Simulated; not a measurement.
# The band structure of Ti₂CO₂ MXene monolayer in an electric field

Ti₂CO₂ MXene monolayer, a = 3.010 Å in the plane. Computed with PBE (a plane-wave cutoff of 420 eV and 18 × 18 × 1 k-points). The field stands at right angles to the layer. Each panel has its zero at its own valence-band top.

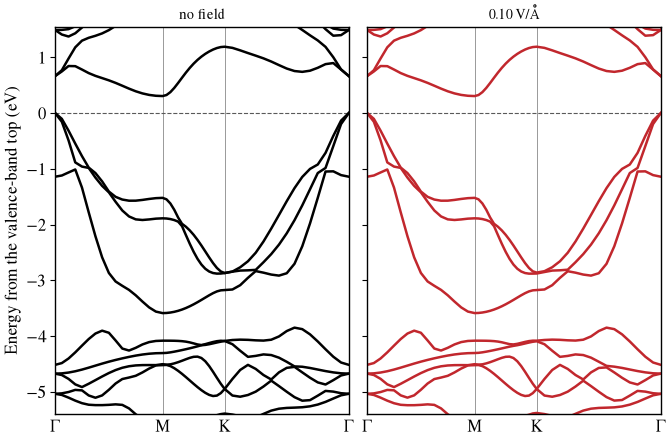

| field | gap on the path (eV) | smallest vertical gap (eV) | valence top | conduction bottom |
| --- | --- | --- | --- | --- |
| no field | 0.30 | 0.66 | Γ | M |
| 0.10 V/Å | 0.30 | 0.66 | Γ | M |

The gap on this path changes by less than 0.01 eV. PBE as a rule gives too small a gap, so the measured one is probably larger.

Run times and hardware (PBE-D3(BJ), Ti2CO2, 5 atoms, k-mesh 18×18×1, cutoff 420 eV), all on 2 threads of Intel Xeon 6975P-C (Granite Rapids), shared host:

| run | wall time |
| --- | --- |
| SCF, bands and DOS | 10 s |
| SCF and bands | 9.7 s |
